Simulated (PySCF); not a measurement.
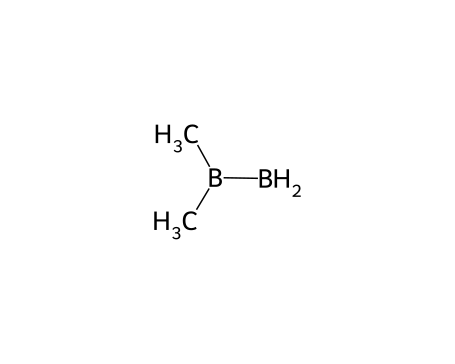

Computed geometry: PBE0-D3(BJ)/def2-SVP optimisation. No frequency run is at hand to confirm it as a minimum. Level of theory: PBE0-D3(BJ)/def2-SVP, gas phase (PySCF 2.14.0).

What does the calculation give?

The species is C₂H₈B₂ (`BB(C)C`).
- rotational constants: 7.471, 7.121, 3.943 GHz

The PBE0-D3(BJ)/def2-SVP geometry optimisation behind this (12 atoms in its input) took 15 s on one thread of Arm Neoverse N1, with a peak memory of 0.4 GiB. The host was shared with other jobs, which can slow a run.
